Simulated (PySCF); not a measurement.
# NMR shielding calculation, with input and output: C5H6O2SSi

System: C5H6O2SSi, SMILES O=C1C=C(S[SiH3])C(=O)C1.
Method: GIAO B3LYP/def2-SVP NMR shielding, non-relativistic, IEF-PCM methanol (PySCF 2.14.0).

The geometry comes from this level: GFN2-xTB. It belongs to a series of runs on one base structure; here: solvent methanol; B3LYP/def2-SVP; level_shift 0.3. Figures and captions count atoms from 1; the log counts them from 0 in places.

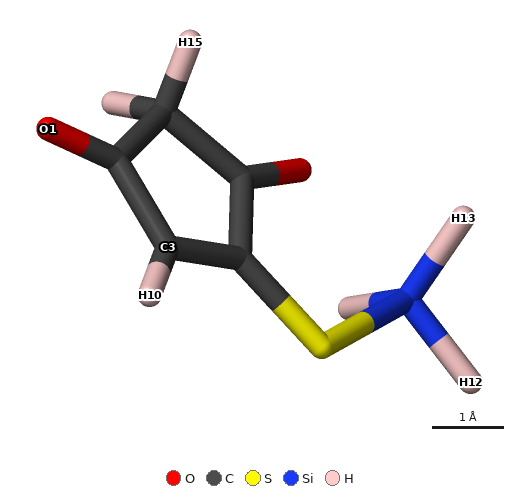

Fig. 1: The structure as given in the input (stick view, seen at a tilt; atoms are numbered from 1 in the order of the input). Bond lengths as drawn: C–C 1.36 to 1.53 Å, C–H 1.07 to 1.09 Å, C–O 1.21 Å, C–S 1.70 Å, H–Si 1.45 to 1.47 Å and S–Si 2.22 Å.

Input file:
```
{"job": {"kind": "nmr", "xc": "B3LYP", "basis": "def2-SVP", "solvent": "methanol", "pop": false, "scf": {"level_shift": 0.3}}, "charge": 0, "multiplicity": 1}
O     -3.354249    -1.250119    -0.365553
C     -2.218016    -0.856823    -0.252149
C     -0.990543    -1.570439    -0.557598
C      0.100910    -0.798217    -0.303097
S      1.762659    -1.132819    -0.481569
Si     2.706095     0.758742     0.194898
C     -0.320061     0.517042     0.202727
O      0.447828     1.403423     0.511271
C     -1.816117     0.533699     0.257238
H     -0.977594    -2.576034    -0.935064
H      2.454509     1.788168    -0.797669
H      4.076609     0.277729    -0.028134
H      2.535256     0.883368     1.631248
H     -2.233064     1.323367    -0.370871
H     -2.178636     0.706902     1.272409
```

The first line tells a small driver script what to run in PySCF; the rest is the geometry in Å.

Run on 1 CPU thread, shared host.

Run as:
```bash
OMP_NUM_THREADS=1 python <driver script> task.json out
```

The program's output:
```
final grid: 134360 points
cycle   1  E = -1031.5147581914  dE =  1.684e+00  |g| = 1.210e+00  |ddm| = 4.467e+00
cycle   2  E = -1031.4355200620  dE =  7.924e-02  |g| = 1.517e+00  |ddm| = 3.237e+00
cycle   3  E = -1031.7989548864  dE = -3.634e-01  |g| = 4.605e-01  |ddm| = 9.531e-01
cycle   4  E = -1031.8389747729  dE = -4.002e-02  |g| = 1.217e-01  |ddm| = 5.947e-01
cycle   5  E = -1031.8423094519  dE = -3.335e-03  |g| = 2.166e-02  |ddm| = 2.127e-01
cycle   6  E = -1031.8424926623  dE = -1.832e-04  |g| = 1.004e-02  |ddm| = 6.041e-02
cycle   7  E = -1031.8425223797  dE = -2.972e-05  |g| = 4.561e-03  |ddm| = 1.474e-02
cycle   8  E = -1031.8425288159  dE = -6.436e-06  |g| = 1.328e-03  |ddm| = 8.980e-03
cycle   9  E = -1031.8425297512  dE = -9.354e-07  |g| = 4.789e-04  |ddm| = 4.639e-03
cycle  10  E = -1031.8425299457  dE = -1.944e-07  |g| = 2.330e-04  |ddm| = 1.905e-03
cycle  11  E = -1031.8425299974  dE = -5.174e-08  |g| = 1.326e-04  |ddm| = 9.260e-04
cycle  12  E = -1031.8425300127  dE = -1.530e-08  |g| = 8.172e-05  |ddm| = 3.981e-04
cycle  13  E = -1031.8425300180  dE = -5.338e-09  |g| = 4.061e-05  |ddm| = 2.175e-04
cycle  14  E = -1031.8425300198  dE = -1.748e-09  |g| = 2.467e-05  |ddm| = 1.032e-04
cycle  15  E = -1031.8425300204  dE = -6.462e-10  |g| = 1.841e-05  |ddm| = 6.573e-05
level shift removed, Fock matrix diagonalised once more
converged SCF energy = -1031.8425300204

GIAO shielding tensors (ppm)
atom      isotropic    diamagn.    paramagn.     s11        s22        s33       span
  0 O     -236.740     385.704    -622.444   -844.900   -253.731    388.409   1233.309
  1 C       -2.806     257.419    -260.225    -64.191    -37.109     92.883    157.073
  2 C       56.226     249.883    -193.657    -35.489     61.049    143.117    178.605
  3 C       24.608     266.211    -241.603    -74.544      9.443    138.925    213.468
  4 S      616.345    1057.199    -440.854    439.506    698.905    710.624    271.118
  5 Si     462.190     876.573    -414.383    409.090    452.140    525.340    116.250
  6 C       -9.991     260.500    -270.491    -76.395    -48.991     95.412    171.808
  7 O     -197.565     396.748    -594.313   -684.668   -256.933    348.906   1033.574
  8 C      151.604     260.698    -109.093    144.006    146.858    163.949     19.943
  9 H       25.046      33.032      -7.986     22.042     23.814     29.282      7.239
 10 H       26.578      29.598      -3.020     23.364     24.946     31.424      8.060
 11 H       27.485      28.205      -0.720     23.468     26.112     32.876      9.408
 12 H       26.578      29.607      -3.029     23.351     24.962     31.420      8.068
 13 H       29.036      30.203      -1.167     26.087     28.092     32.927      6.840
 14 H       29.032      30.206      -1.175     26.085     28.086     32.925      6.840
```

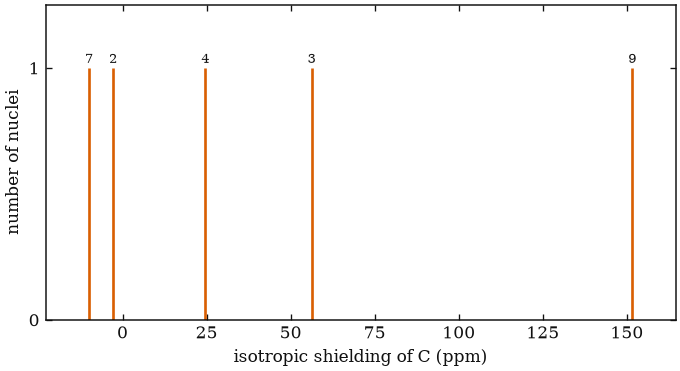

Fig. 2: Isotropic shieldings of the carbon nuclei in this fixed geometry, labelled by atom number; shielding grows to the right, so chemical shift grows to the left. The least shielded is C7 (−10.0 ppm), the most shielded C9 (151.6 ppm).

Key numbers:

```tsv
quantity	value
outcome	converged
total energy	−1031.842530 hartree
HOMO	−6.83 eV
LUMO	−2.86 eV
dipole moment	1.60 D
isotropic shielding, O	−236.7 to −197.6 ppm
isotropic shielding, C	−10.0 to 151.6 ppm
isotropic shielding, S	616.3 ppm
isotropic shielding, Si	462.2 ppm
isotropic shielding, H	25.0 to 29.0 ppm
wall time	29 s
peak memory	0.95 GiB
```

Remarks:

Settings chosen away from the usual ones: solvent methanol; B3LYP/def2-SVP; level_shift 0.3.

Hardware: one thread of Arm Neoverse V2. The machine was shared with other jobs.
